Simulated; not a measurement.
# States layer by layer in 1T-PtSe₂ under alpha-Ga₂S₃ ferroelectric layer

The density of states of 1T-PtSe₂ under alpha-Ga₂S₃ ferroelectric layer, projected onto the atoms of each layer (PBE-D3(BJ), 18 × 18 k-points in the plane). Symbols along the top name the layers, the dashed line is the valence edge. The brightest or darkest 1 % of values share one colour.

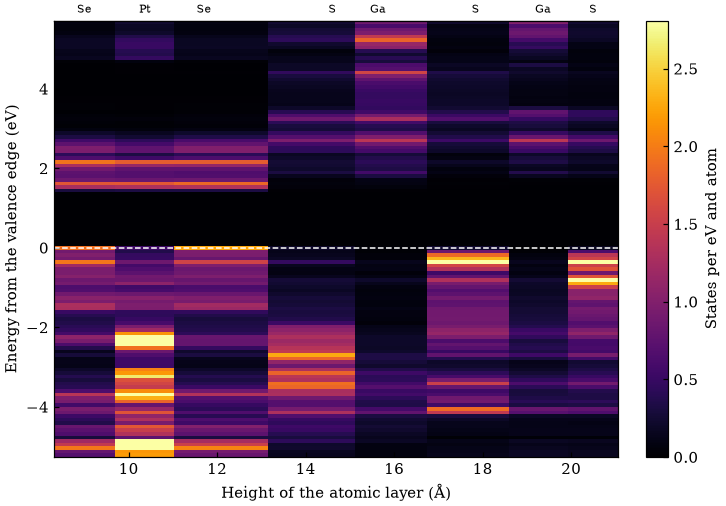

The lower sheet, 1T-PtSe₂, has hardly any states from 0.0 to 1.5 eV, the upper one, alpha-Ga₂S₃ ferroelectric layer, from 0.0 to 1.8 eV. One pair of edges nearly coincides, so the kind of alignment isn't certain. Spin–orbit coupling is left out. Both sheets share one cell in the plane, so at least one of them is strained.

Unless a measurement is named, the values are calculated.

Measured cost: 68 s on 4 threads of Intel Xeon at 2.50GHz (Skylake/Cascade Lake), shared host (SCF, bands and DOS, PBE-D3(BJ), Ga2PtSe2S3, 8 atoms, k-mesh 18×18×1, cutoff 420 eV).
